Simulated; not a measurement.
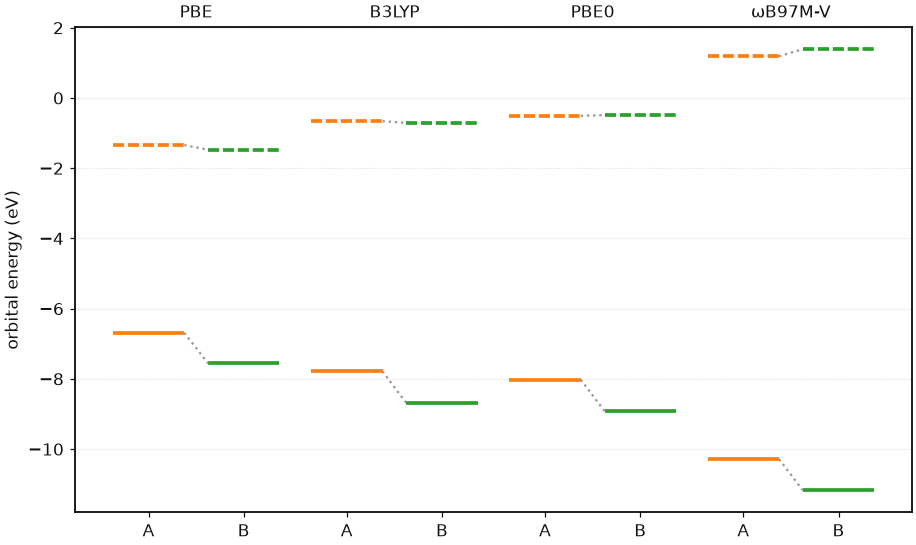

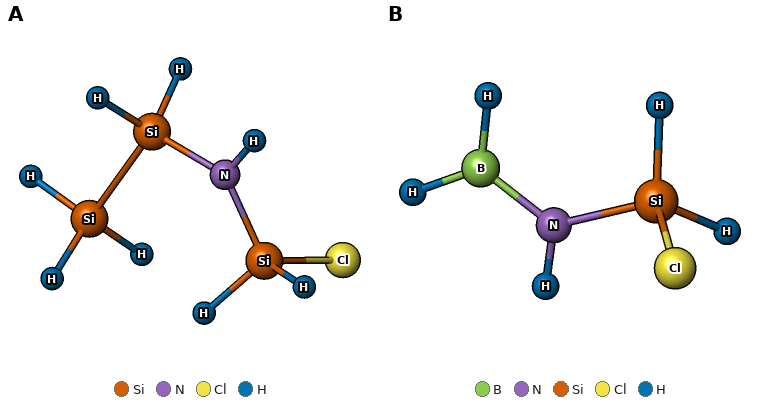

One change: A, Si₃NH₈Cl (SMILES [SiH3][SiH2]N[SiH2]Cl), becomes B, BSiNH₅Cl (SMILES BN[SiH2]Cl). Si₂H₅ on N is replaced by BH₂. HOMO (solid) and LUMO (dashed) computed in def2-TZVPP at PBE0-D4/def2-TZVP geometries, both minima by their frequencies, gas phase. Empty levels above zero depend strongly on the basis.

> What does the change do to HOMO and LUMO?

PBE: the HOMO falls by 0.87 eV, the LUMO falls by 0.13 eV, and the separation goes from 5.35 to 6.08 eV. B3LYP: the HOMO falls by 0.90 eV, the LUMO falls by 0.05 eV, and the separation goes from 7.12 to 7.98 eV. PBE0: the HOMO falls by 0.90 eV, the LUMO rises by 0.02 eV, and the separation goes from 7.51 to 8.43 eV. ωB97M-V: the HOMO falls by 0.89 eV, the LUMO rises by 0.20 eV, and the separation goes from 11.47 to 12.57 eV.

> Do the functionals agree on the effect?

Not on every direction; the HOMO shift lies between −0.90 and −0.87 eV and the LUMO shift between −0.13 and 0.20 eV, while the separations themselves differ by up to 6.5 eV between functionals.

Known limits of this run: one conformer of each flexible molecule.
